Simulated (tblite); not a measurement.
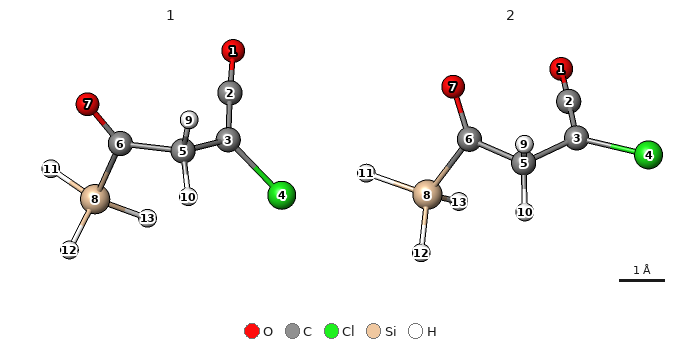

Two geometries of C$_{4}$H$_{5}$ClO$_{2}$Si, drawn at one scale. One is the start of a relaxation, the other its converged end. A ball-and-stick model, seen from a free direction.

The calculation used GFN2-xTB geometry optimisation, gas phase (tblite). 

> Which of the two is the end point?

Structure 1 is the relaxed one. After 103 geometry steps the energy has fallen by 13.1 kcal/mol. Cl4 moves most after the best rigid fit: 1.62 Å. By element the largest moves are Cl 1.62 Å, O 0.89 Å, H 0.87 Å, C 0.35 Å, Si 0.21 Å. Among the contacts that change: O1–C2 1.249 → 1.161 Å, C6–Si8 1.870 → 1.926 Å, C5–H9 1.127 → 1.094 Å, C5–C6 1.498 → 1.527 Å. Bond angles that change, for instance: C6–Si8–H12 112.7° → 105.4°, C2–C3–C5 118.9° → 125.5°, C2–C3–Cl4 121.2° → 115.3°. Among other motions, groups turn about C3–C5 by about 50°, C6–Si8 by about 45°, C5–C6 by about 40°.

Cost: the GFN2-xTB geometry optimisation behind this (13 atoms in its input) took 0.81 s (wall time) on one thread of AMD EPYC 7R43, with a peak memory of 0.18 GiB. The host was shared, so the time is rough.
